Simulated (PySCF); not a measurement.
## Run report: NH5OF2, NMR shielding calculation

The run: NMR shielding calculation of NH5OF2. Method and program: GIAO PBE0/pcSseg-2 NMR shielding, non-relativistic, gas phase (PySCF 2.14.0).

The geometry comes from this level: PBE0-D3(BJ)/def2-SVPD. Figures and captions count atoms from 1; the log counts them from 0 in places.

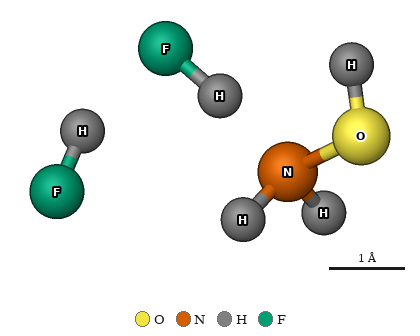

**Figure 1.** The input geometry (ball-and-stick view, seen at a tilt). Bond lengths as drawn: F–H 0.94 to 1.01 Å, H–N 1.02 Å, H–O 0.96 Å and N–O 1.40 Å.

**Input**
```
{"job": {"kind": "nmr", "xc": "PBE0", "basis": "pcSseg-2"}, "charge": 0, "multiplicity": 1, "parts": [{"atoms": "0-4", "charge": 0, "multiplicity": 1}, {"atoms": "5-6", "charge": 0, "multiplicity": 1}, {"atoms": "7-8", "charge": 0, "multiplicity": 1}]}
O      0.866988    -0.015389     0.042238
N     -0.515727     0.016901    -0.166658
H      1.236637     0.614884    -0.586655
H     -0.808230    -0.945899    -0.331330
H     -0.949401     0.328195     0.705103
F     -1.369465     1.671185    -1.804339
H     -0.985101     0.953082    -1.204186
F     -2.870782     1.997144     0.199943
H     -2.437041     2.042854    -0.636829
```

The first line tells a small driver script what to run in PySCF; the rest is the geometry in Å.

Run on 1 CPU thread, shared host.

Launched with:
```bash
OMP_NUM_THREADS=1 python <driver script> task.json out
```

**The program's output**
```
coarse grid: 7424 points
cycle   1  E = -332.3397245136  dE =  1.009e-01  |g| = 8.899e-01  |ddm| = 1.687e+00
cycle   2  E = -332.2014096462  dE =  1.383e-01  |g| = 1.318e+00  |ddm| = 9.354e-01
cycle   3  E = -332.4646386155  dE = -2.632e-01  |g| = 9.201e-02  |ddm| = 5.511e-01
cycle   4  E = -332.4656609174  dE = -1.022e-03  |g| = 5.110e-02  |ddm| = 5.384e-02
cycle   5  E = -332.4660951442  dE = -4.342e-04  |g| = 7.337e-03  |ddm| = 2.169e-02
cycle   6  E = -332.4661013142  dE = -6.170e-06  |g| = 2.582e-03  |ddm| = 3.747e-03
final grid: 72272 points
cycle   7  E = -332.4565756194  dE = -1.119e-04  |g| = 8.924e-03  |ddm| = 2.112e-02
cycle   8  E = -332.4565587564  dE =  1.686e-05  |g| = 1.354e-02  |ddm| = 8.091e-03
cycle   9  E = -332.4565877634  dE = -2.901e-05  |g| = 7.184e-04  |ddm| = 5.090e-03
cycle  10  E = -332.4565878121  dE = -4.871e-08  |g| = 4.698e-04  |ddm| = 4.195e-04
cycle  11  E = -332.4565878425  dE = -3.040e-08  |g| = 4.606e-05  |ddm| = 1.791e-04
cycle  12  E = -332.4565878427  dE = -2.493e-10  |g| = 2.201e-05  |ddm| = 2.609e-05
converged SCF energy = -332.4565878427

GIAO shielding tensors (ppm)
atom      isotropic    diamagn.    paramagn.     s11        s22        s33       span
  0 O      262.984     382.275    -119.291    219.316    228.532    341.105    121.789
  1 N      144.664     309.030    -164.366     92.993    105.581    235.419    142.425
  2 H       28.171      30.656      -2.484     19.338     26.582     38.594     19.257
  3 H       26.510      29.515      -3.004     21.182     25.614     32.735     11.552
  4 H       25.973      29.705      -3.731     21.294     23.806     32.821     11.527
  5 F      348.042     471.568    -123.526    275.544    331.244    437.337    161.793
  6 H       16.340      20.177      -3.836      0.292      3.633     45.097     44.805
  7 F      399.924     467.502     -67.578    350.670    369.897    479.203    128.533
  8 H       23.942      27.200      -3.258     10.418     14.118     47.290     36.872

== part 1 alone, relaxed ==
coarse grid: 4008 points
cycle   1  E = -131.5859910942  dE =  1.043e-01  |g| = 5.272e-01  |ddm| = 1.359e+00
cycle   2  E = -131.5386294963  dE =  4.736e-02  |g| = 7.428e-01  |ddm| = 6.394e-01
cycle   3  E = -131.6348099246  dE = -9.618e-02  |g| = 8.065e-02  |ddm| = 3.761e-01
cycle   4  E = -131.6357564597  dE = -9.465e-04  |g| = 3.038e-02  |ddm| = 4.741e-02
cycle   5  E = -131.6359309724  dE = -1.745e-04  |g| = 6.175e-03  |ddm| = 1.800e-02
cycle   6  E = -131.6359382754  dE = -7.303e-06  |g| = 4.899e-04  |ddm| = 3.115e-03
final grid: 38320 points
cycle   7  E = -131.6328066947  dE = -2.904e-05  |g| = 6.473e-03  |ddm| = 1.247e-02
cycle   8  E = -131.6327963884  dE =  1.031e-05  |g| = 9.930e-03  |ddm| = 6.801e-03
cycle   9  E = -131.6328143736  dE = -1.799e-05  |g| = 6.804e-04  |ddm| = 4.222e-03
cycle  10  E = -131.6328144458  dE = -7.220e-08  |g| = 2.347e-04  |ddm| = 4.335e-04
cycle  11  E = -131.6328144557  dE = -9.964e-09  |g| = 1.699e-05  |ddm| = 1.275e-04
cycle  12  E = -131.6328144558  dE = -6.301e-11  |g| = 3.403e-06  |ddm| = 1.754e-05
converged SCF energy = -131.6328144558

GIAO shielding tensors (ppm)
atom      isotropic    diamagn.    paramagn.     s11        s22        s33       span
  0 O      263.374     381.725    -118.351    219.680    226.546    343.896    124.216
  1 N      137.602     307.282    -169.680     56.914     95.684    260.208    203.295
  2 H       28.662      30.652      -1.990     20.066     26.381     39.539     19.473
  3 H       26.802      29.730      -2.929     21.954     24.989     33.462     11.508
  4 H       26.808      29.729      -2.921     21.978     24.987     33.458     11.479

== part 2 alone, relaxed ==
coarse grid: 1712 points
cycle   1  E = -100.3580084443  dE = -3.814e-02  |g| = 4.991e-01  |ddm| = 6.682e-01
cycle   2  E = -100.3252406722  dE =  3.277e-02  |g| = 7.164e-01  |ddm| = 4.654e-01
cycle   3  E = -100.3975763385  dE = -7.234e-02  |g| = 2.270e-02  |ddm| = 2.548e-01
cycle   4  E = -100.3976457278  dE = -6.939e-05  |g| = 4.241e-03  |ddm| = 9.340e-03
cycle   5  E = -100.3976475423  dE = -1.815e-06  |g| = 2.700e-04  |ddm| = 1.311e-03
final grid: 16976 points
cycle   6  E = -100.3941206678  dE = -2.776e-05  |g| = 3.704e-03  |ddm| = 7.918e-03
cycle   7  E = -100.3941193699  dE =  1.298e-06  |g| = 4.755e-03  |ddm| = 2.630e-03
cycle   8  E = -100.3941223924  dE = -3.023e-06  |g| = 1.822e-04  |ddm| = 1.574e-03
cycle   9  E = -100.3941223963  dE = -3.939e-09  |g| = 1.501e-05  |ddm| = 6.199e-05
cycle  10  E = -100.3941223964  dE = -2.849e-11  |g| = 2.875e-06  |ddm| = 6.253e-06
converged SCF energy = -100.3941223964

GIAO shielding tensors (ppm)
atom      isotropic    diamagn.    paramagn.     s11        s22        s33       span
  0 F      410.887     463.822     -52.935    375.523    375.523    481.614    106.091
  1 H       29.189      29.665      -0.476     21.753     21.753     44.062     22.309
```

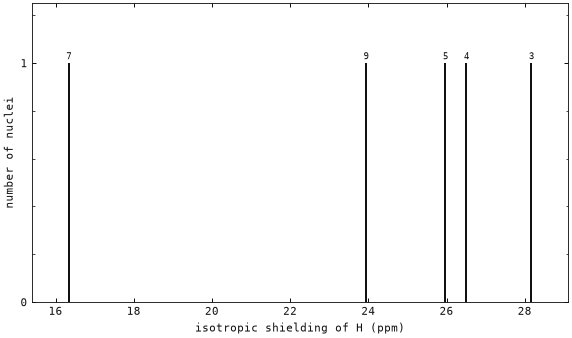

**Figure 2.** Isotropic shieldings of the hydrogen nuclei in this fixed geometry, labelled by atom number; shielding grows to the right, so chemical shift grows to the left. The least shielded is H7 (16.3 ppm), the most shielded H3 (28.2 ppm).

**Results in brief**

- outcome: converged
- total energy: −332.456588 hartree
- HOMO: −9.38 eV
- LUMO: −0.06 eV
- dipole moment: 3.42 D
- isotropic shielding, O: 263.0 ppm
- isotropic shielding, N: 144.7 ppm
- isotropic shielding, H: 16.3 to 28.2 ppm
- isotropic shielding, F: 348.0 to 399.9 ppm
- wall time: 23 s
- peak memory: 0.74 GiB

Hardware: one thread of Arm Neoverse V2. The machine was shared with other jobs.
